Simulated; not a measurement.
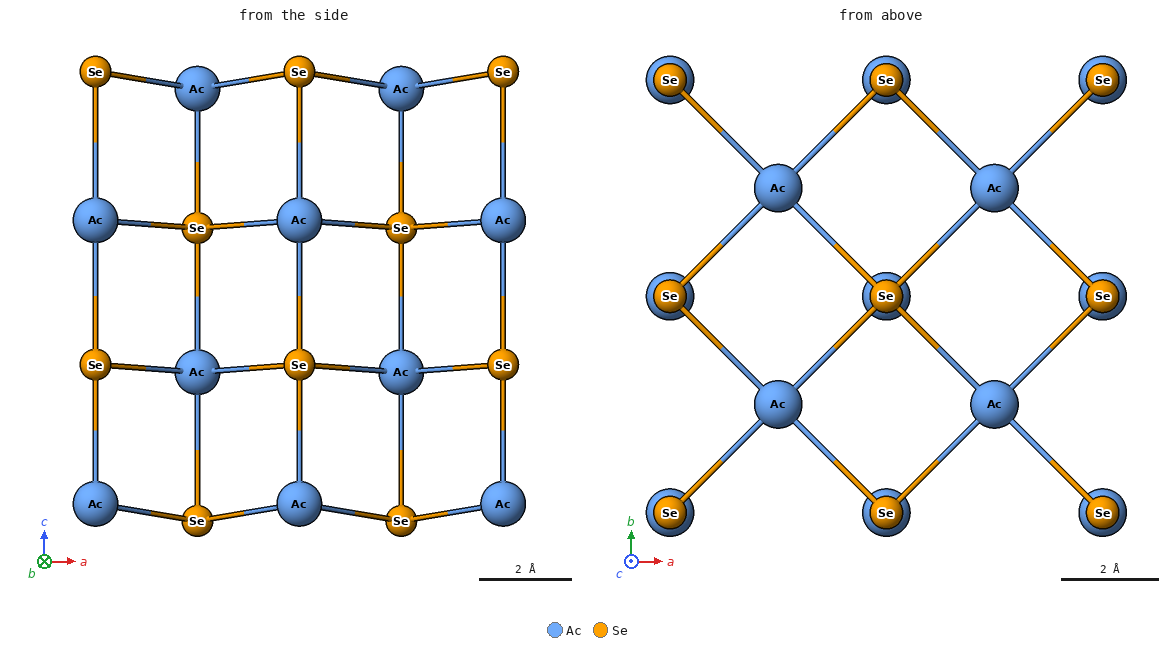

A ball-and-stick picture of a periodic slab, seen from the side and from above. The surface normal points up in side views; the vacuum is left out. 2×2 cells are drawn in the plane, with atoms at the edges repeated.

The cell holds 4 Ac, 4 Se. The slab was cut from bulk AcSe (Fm-3m).

Q: What is the thickness of the slab?

A: About 10 Å from the lowest to the highest atom.

Q: Along which plane was the crystal cut?

A: (1 0 0).

The calculation used DFT PBE, scalar-relativistic, plane waves, PAW, with a 600 eV plane-wave basis, an 8×8×1 k-point grid, Gaussian smearing of 0.1 eV, no spin polarisation.

Q: How much energy takes an electron from the Fermi level to the vacuum on each side?

A: 2.29 eV on both faces.

The starting point was a structure type filled with these elements by a generator (whether the compound takes this form wasn't checked); a slab was cut from it. The atoms were relaxed in a fixed cell with DFT PBE, scalar-relativistic, plane waves, PAW.

Time and hardware: the PBE relaxation behind this (8 atoms in its input) took 7.9 min of wall time on 2 threads of Arm Neoverse V1, with a peak memory of 2.2 GiB. The host was shared with other jobs. The program was a development build.
